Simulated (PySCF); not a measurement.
C₄H₉BClO₂ (doublet)

| atom | x (Å) | y (Å) | z (Å) |
| --- | --- | --- | --- |
| C | -1.1329 | -1.6289 | 0.4518 |
| C | -1.4066 | -0.2193 | 0.1470 |
| C | -0.1484 | 0.5252 | -0.3925 |
| C | -0.4630 | 1.9774 | -0.7244 |
| O | 0.8583 | 0.5075 | 0.6130 |
| B | 1.8175 | -0.4146 | 0.6794 |
| O | 2.0196 | -1.3604 | -0.2606 |
| Cl | 2.8747 | -0.3101 | 2.0773 |
| H | -0.9152 | -1.9432 | 1.4536 |
| H | -0.9653 | -2.3256 | -0.3467 |
| H | -1.7452 | 0.3110 | 1.0380 |
| H | -2.1650 | -0.1334 | -0.6370 |
| H | 0.2249 | -0.0044 | -1.2772 |
| H | -0.8197 | 2.4900 | 0.1649 |
| H | -1.2237 | 2.0278 | -1.4981 |
| H | 0.4351 | 2.4791 | -1.0760 |
| H | 2.7480 | -1.9660 | -0.1234 |

Geometry: GFN2-xTB.

The calculation used UKS B3LYP, pcH-1 on B C Cl H O, non-relativistic, mean-field spin-orbit, GIAO in PySCF 2.14.0, density-fitted response routines.

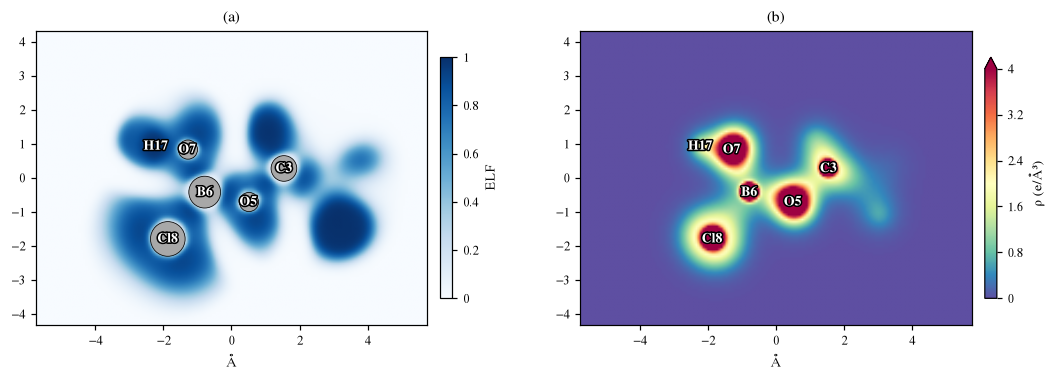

Figure 1. (a) electron localisation function; (b) electron density on the plane of atoms C3, O5 and B6. Grey discs cover the atomic cores in the ELF map.

What does the map show?

The section cuts through C, O, B, Cl and H sites. B–O (1.33 Å): the density is about 2.2 e/Å³ at the midpoint; the ELF peaks at about 0.90 between the atoms (a polar covalent bond). C–O (1.42 Å): ρ is about 2 e/Å³ halfway, with its minimum of 1.7 e/Å³ about 0.5 Å from C; the ELF peaks at about 0.90 between the atoms: a shared but strongly polarised pair. B–Cl (1.76 Å): ρ at the midpoint is about 1.4 e/Å³; the ELF peaks at about 0.90 between the atoms (a shared but strongly polarised pair). O–H (0.96 Å): ρ at the midpoint is about 3.8 e/Å³; the ELF climbs to about 1 towards the hydrogen, as it does in any bond to H: a covalent bond by its length. The ELF also peaks beside Cl8, O5 and O7, away from the bonds: non-bonding electrons, paired or unpaired.

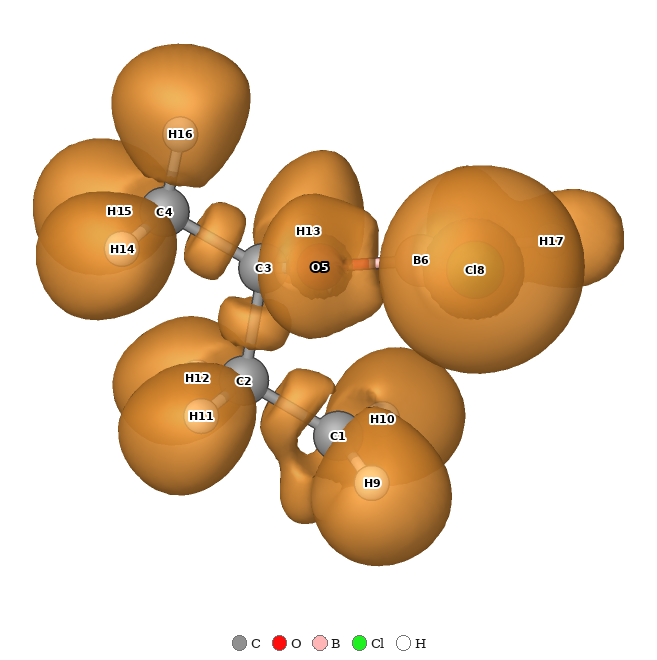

Figure 2. Isosurface of the electron localisation function at 0.75 (orange), seen at a tilt. Only the valence region is drawn (cores and ρ < 0.01 e/Å³ removed).

Identify the bonds, lone pairs and shells in this picture.

At this value the surface marks out two regions between bonded C–C atoms (shared pairs), six regions around hydrogen nuclei, one region on Cl in which the atom's valence shell and bonds are merged, one region on O in which the atom's valence shell and bonds are merged, one joined region spread over several atoms (C, H), in which their bonds and any lone pairs are merged and one joined region spread over several atoms (H, O), in which their bonds and any lone pairs are merged.

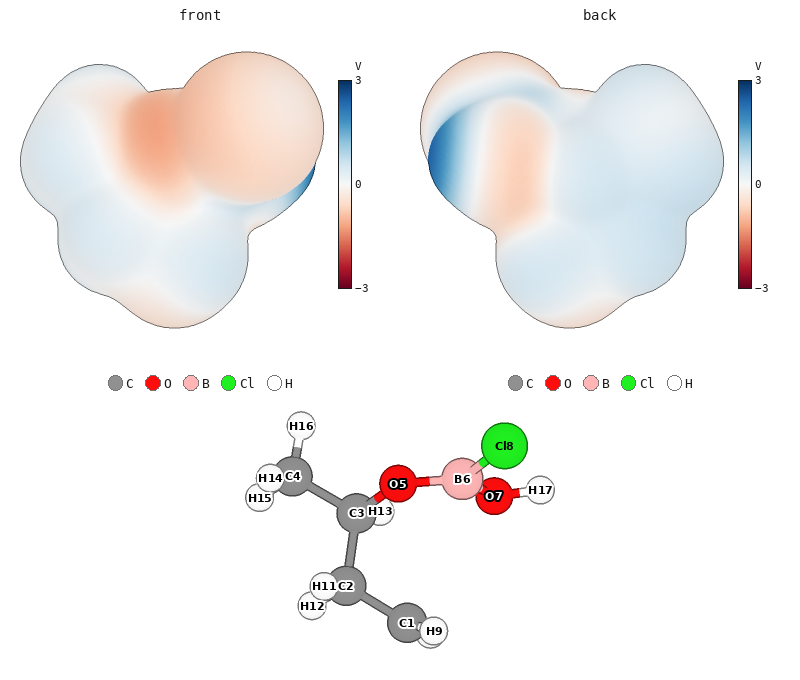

Figure 3. The molecular electrostatic potential painted on the density surface at 0.001 e/bohr³, seen from the front and from behind; red is negative and blue positive. The bare structure is drawn below in the same view.

Describe the electrostatic potential map.

The most negative region (about −1.2 V) lies over O5, the most positive (about +2.3 V) over H17. O5 is a likely acceptor of a hydrogen bond.

The PySCF run behind this (17 atoms in its input) needed 2.2 min of wall time on one thread of Arm Neoverse V1, with a peak memory of 0.96 GiB. The host was shared with other jobs, which can slow a run.
